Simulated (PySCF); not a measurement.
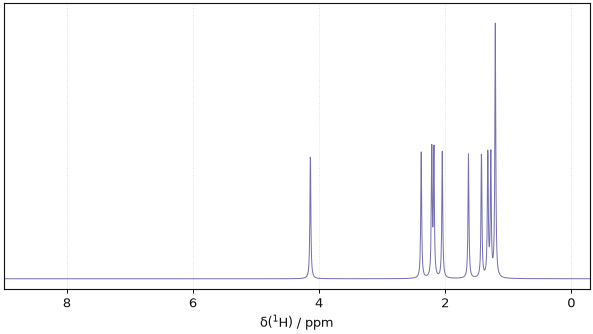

GIAO shifts, PBE0/pcSseg-1 with PySCF 2.14.0, at a GFN2-xTB geometry (no frequency check), against TMS for ¹H computed at the same level. Gas phase, fully decoupled, line heights follow the number of nuclei, widths are arbitrary (no quadrupolar broadening); values of one conformer, averaged over methyl-type rotors and exact or near symmetry.

Which structure fits the spectrum?
A. C₇H₁₁Cl, SMILES Cl[C@@H]1C[C@@H]2CC[C@H]1C2
B. C₈H₅F, SMILES C#C/C=C(\F)C#CC=C
C. C₄H₄ClNO, SMILES Cc1ncc(Cl)o1
D. C₈H₇Cl, SMILES Cl[C@]12[C@H]3[C@@H]4C5[C@H]3[C@H]1[C@@H]5[C@H]24

Answer. Option A. Its ¹H signals: 4.14 (1 H), 2.38 (1 H), 2.21 (1 H), 2.18 (1 H), 2.05 (1 H), 1.63 (1 H), 1.42 (1 H), 1.32 (1 H), 1.28 (1 H), 1.20 (1 H), 1.20 (1 H) ppm.

Known limits of this run: the tight-binding geometry is rougher than a DFT one and adds to the error.

Run times: 4 timed runs behind this (PBE0/pcSseg-1 NMR shielding; inputs of 11 to 19 atoms) took 19 to 60 s of wall time each, on one thread of Arm Neoverse N1 or Arm Neoverse V1. The hosts were shared, so the times are rough.
